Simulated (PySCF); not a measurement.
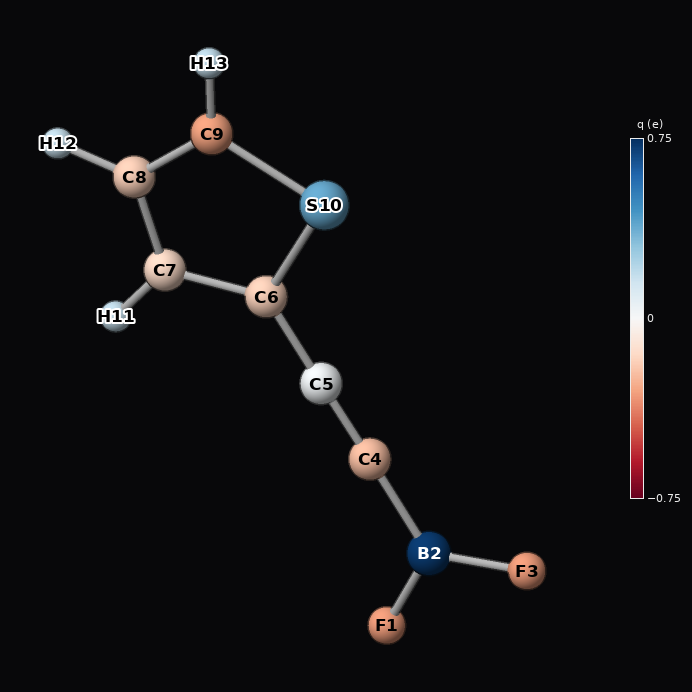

Atoms are coloured by their IAO charges. The computed structure is the end point of a GFN2-xTB optimisation. No frequency run is at hand to confirm it as a minimum. Level of theory: PBE0/pcSseg-1, gas phase (PySCF 2.14.0).

List the IAO charges.

```tsv
atom	value (e)
F1	−0.31
B2	0.71
F3	−0.31
C4	−0.23
C5	0.03
C6	−0.17
C7	−0.15
C8	−0.18
C9	−0.30
S10	0.38
H11	0.18
H12	0.17
H13	0.18
```

The geometry is semi-empirical. Around B such bond lengths and angles can be off by a tenth of an ångström or more and by several degrees, and values that hang on the shape move with them.

Cost: the PBE0/pcSseg-1 NMR shielding run behind this (13 atoms in its input) took 30 s of wall time on one thread of Intel Xeon 6975P-C, with a peak memory of 0.84 GiB. The host was shared, so the time is rough.
